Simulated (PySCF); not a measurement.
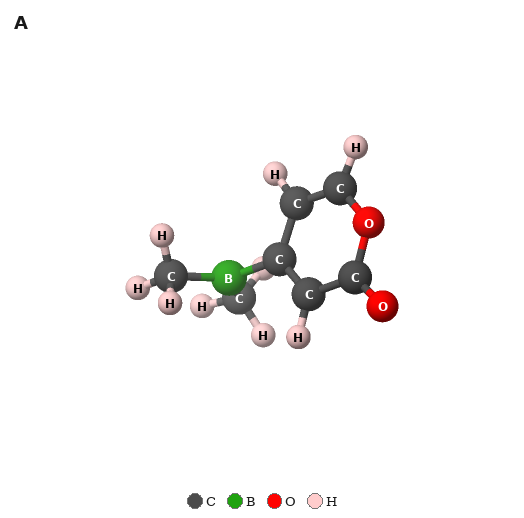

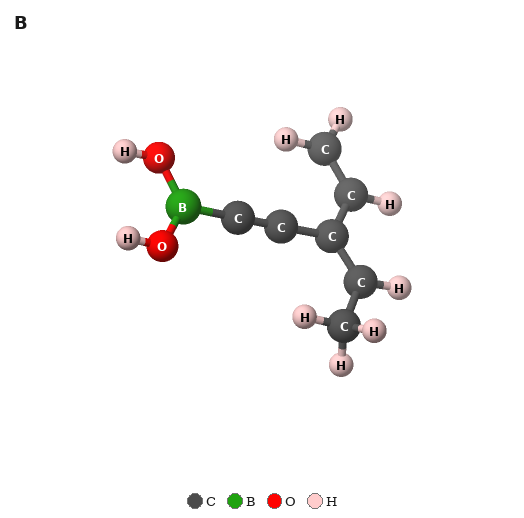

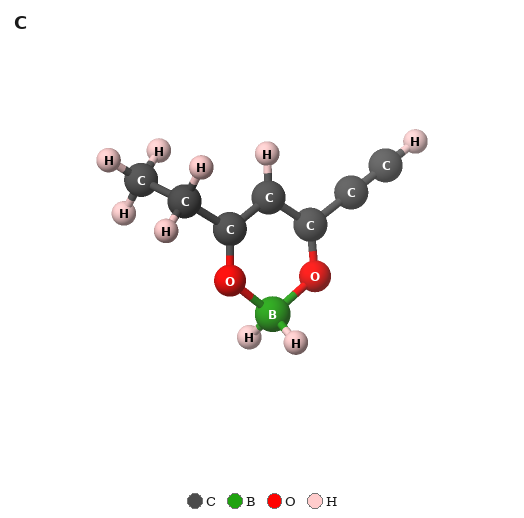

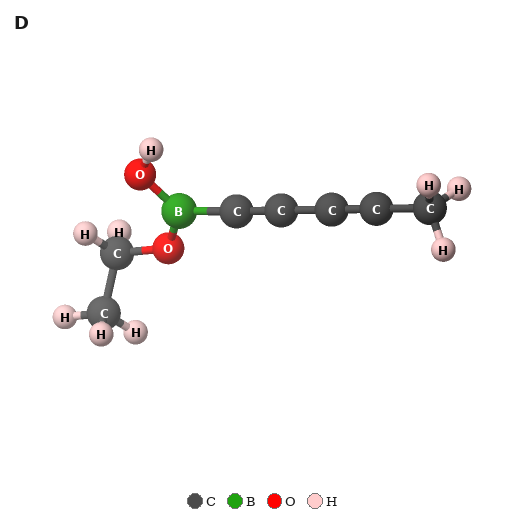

4 stationary structures of one formula. Geometries: GFN2-xTB. Electronic energies: PBE0/pcSseg-1 (PySCF 2.14.0), without zero-point energy. No frequency run is at hand to confirm each as a minimum. Each is one conformer, not always the lowest.

### How are they related?

They are constitutional isomers of C7H9BO2: A `CB(C)c1ccoc(=O)c1`, B `C=C/C(C#CB(O)O)=C/C`, C `C#CC1=[O+][BH2-]OC(CC)=C1`, D `CC#CC#CB(O)OCC`.

### Which structure is the most stable?

B is lowest; A lies 0.570 eV above it, D lies 0.672 eV above it, C lies 1.772 eV above it.

The geometry is semi-empirical. Around B such bond lengths and angles can be off by a tenth of an ångström or more and by several degrees, and values that hang on the shape move with them.

Run times: 4 timed runs behind this (PBE0/pcSseg-1 NMR shielding; inputs of 19 atoms) took 47 to 58 s of wall time each, on one thread of Arm Neoverse V1. The hosts were shared, so the times are rough.
